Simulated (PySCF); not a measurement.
C6H4ClF: NMR shielding calculation

- system: C6H4ClF (1-chloro-4-fluorobenzene), SMILES Fc1ccc(Cl)cc1
- method: GIAO HSE06/pcSseg-1 NMR shielding, non-relativistic, gas phase (PySCF 2.14.0)

The geometry comes from this level: GFN2-xTB. Figures and captions count atoms from 1; the log counts them from 0 in places.

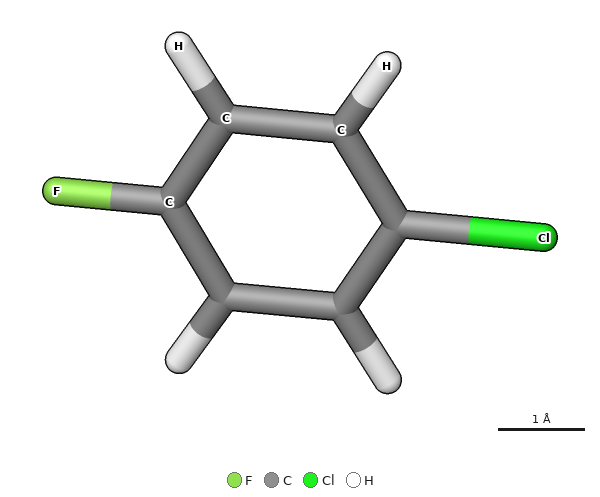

*The input geometry (stick view, seen at a tilt).*

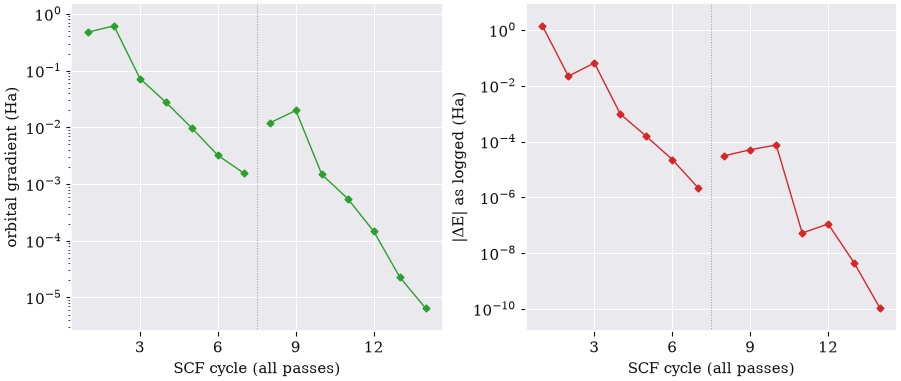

*Convergence of the self-consistent field: orbital gradient and size of the energy change against the SCF cycle. The dotted line marks the change from a coarse to the final integration grid.*

The first 7 cycles use a coarse grid, the final grid takes over at cycle 8, and the field converges after 14 cycles in all.

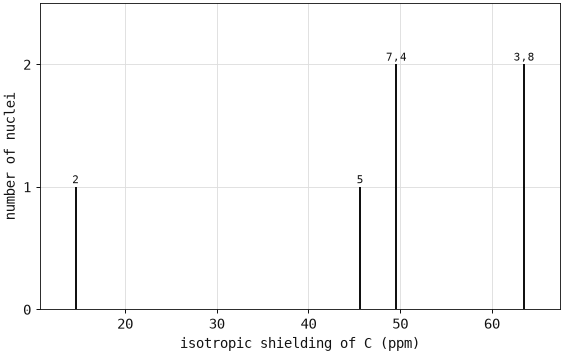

*Isotropic shieldings of the carbon nuclei in this fixed geometry, labelled by atom number; shielding grows to the right, so chemical shift grows to the left.*

The least shielded is C2 (14.6 ppm), the most shielded C8 (63.5 ppm).

These pictures come from the run below.

**Input**
```
{"job": {"kind": "nmr", "xc": "HSE06", "basis": "pcSseg-1", "pop": false}, "charge": 0, "multiplicity": 1}
F     -2.738647     0.122245    -0.077316
C     -1.393139     0.062245    -0.040227
C     -0.668941     1.240700    -0.003329
C      0.712137     1.176573     0.033913
C      1.340365    -0.059978     0.033233
Cl     3.064991    -0.137059     0.079044
C      0.605648    -1.235711    -0.003051
C     -0.775632    -1.176105    -0.039175
H     -1.183179     2.188437    -0.004841
H      1.298792     2.080635     0.063719
H      1.110403    -2.188526    -0.001398
H     -1.371598    -2.074141    -0.066599
```

The first line tells a small driver script what to run in PySCF; the rest is the geometry in Å.

Launch command:
```bash
OMP_NUM_THREADS=1 python <driver script> task.json out
```

**Output**
```
coarse grid: 11712 points
cycle   1  E = -790.4514259874  dE =  1.406e+00  |g| = 4.759e-01  |ddm| = 3.619e+00
cycle   2  E = -790.4293481857  dE =  2.208e-02  |g| = 6.158e-01  |ddm| = 9.006e-01
cycle   3  E = -790.4947977723  dE = -6.545e-02  |g| = 7.237e-02  |ddm| = 5.086e-01
cycle   4  E = -790.4957670603  dE = -9.693e-04  |g| = 2.757e-02  |ddm| = 8.836e-02
cycle   5  E = -790.4959206391  dE = -1.536e-04  |g| = 9.698e-03  |ddm| = 3.497e-02
cycle   6  E = -790.4959432552  dE = -2.262e-05  |g| = 3.197e-03  |ddm| = 1.357e-02
cycle   7  E = -790.4959454117  dE = -2.156e-06  |g| = 1.552e-03  |ddm| = 5.016e-03
final grid: 112088 points
cycle   8  E = -790.5563164943  dE = -3.078e-05  |g| = 1.197e-02  |ddm| = 4.341e-02
cycle   9  E = -790.5562657261  dE =  5.077e-05  |g| = 1.980e-02  |ddm| = 3.088e-02
cycle  10  E = -790.5563409452  dE = -7.522e-05  |g| = 1.476e-03  |ddm| = 2.086e-02
cycle  11  E = -790.5563409976  dE = -5.242e-08  |g| = 5.508e-04  |ddm| = 2.196e-03
cycle  12  E = -790.5563411087  dE = -1.110e-07  |g| = 1.460e-04  |ddm| = 5.779e-04
cycle  13  E = -790.5563411131  dE = -4.442e-09  |g| = 2.283e-05  |ddm| = 1.481e-04
cycle  14  E = -790.5563411132  dE = -1.041e-10  |g| = 6.413e-06  |ddm| = 3.565e-05
converged SCF energy = -790.5563411132

GIAO shielding tensors (ppm)
atom      isotropic    diamagn.    paramagn.     s11        s22        s33       span
  0 F      288.839     476.365    -187.527    207.695    296.602    362.218    154.522
  1 C       14.616     251.302    -236.686    -70.271     28.610     85.508    155.779
  2 C       63.505     256.021    -192.516    -22.406     47.344    165.576    187.983
  3 C       49.594     250.380    -200.786    -46.904     39.394    156.292    203.195
  4 C       45.640     255.266    -209.627    -51.181     61.136    126.965    178.146
  5 Cl     718.210    1145.620    -427.410    545.912    597.774   1010.945    465.034
  6 C       49.582     250.383    -200.801    -46.935     39.420    156.262    203.196
  7 C       63.518     256.022    -192.504    -22.368     47.332    165.590    187.958
  8 H       24.422      29.690      -5.269     20.882     25.130     27.254      6.372
  9 H       24.145      30.246      -6.100     19.908     23.803     28.724      8.816
 10 H       24.142      30.242      -6.100     19.906     23.798     28.721      8.815
 11 H       24.425      29.693      -5.267     20.884     25.134     27.259      6.375
```

**Summary**

```csv
quantity,value
outcome,converged
total energy,−790.556341 hartree
HOMO,−6.80 eV
LUMO,−1.27 eV
dipole moment,0.17 D
"isotropic shielding, F",288.8 ppm
"isotropic shielding, C",14.6 to 63.5 ppm
"isotropic shielding, Cl",718.2 ppm
"isotropic shielding, H",24.1 to 24.4 ppm
hardware,"1 CPU thread, shared host"
wall time,33 s
peak memory,0.84 GiB
```

**Notes**

Settings noted for this run: HSE06/pcSseg-1.

Hardware used: one thread of Intel Xeon Platinum 8488C. The machine was shared with other jobs.
